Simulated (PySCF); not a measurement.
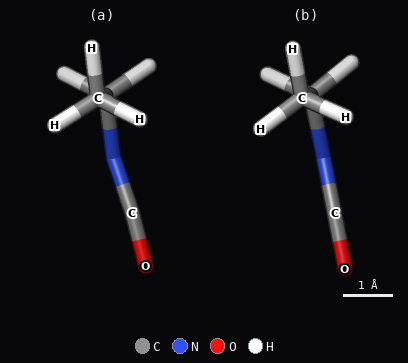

The structure of C3H5NO before (left) and after (right) a relaxation, at one scale.

Style: stick. Shown from a free direction.

The start comes from GFN2-xTB. Its atoms were then displaced at random by about 0.01 Å.

All numbers below come from PBE0-D3(BJ)/def2-SVP geometry optimisation, gas phase (PySCF). 

Question: Summarise the run.

Answer: The N atom moves most after the best rigid fit: 0.13 Å. By element the largest moves are N 0.13 Å, O 0.12 Å, H 0.08 Å, C 0.04 Å. Near-neighbour distances that change, for instance: C–O 1.135 → 1.173 Å, C–H 1.063 → 1.101 Å, C–N 1.224 → 1.196 Å, C–N 1.405 → 1.425 Å. Among the angles between lasting bonds that change: C–C–H 107.3° → 110.4°, N–C–O 172.0° → 174.7°, H–C–H 110.9° → 108.2°. Among other motions, groups turn about C–N by about 20°. The energy falls by 4.53 kcal/mol in 7 geometry steps.

Cost: the PBE0-D3(BJ)/def2-SVP geometry optimisation behind this (10 atoms in its input) took 20 s (wall time) on one thread of Arm Neoverse V1, with a peak memory of 0.39 GiB. The host was shared with other jobs, which can slow a run.
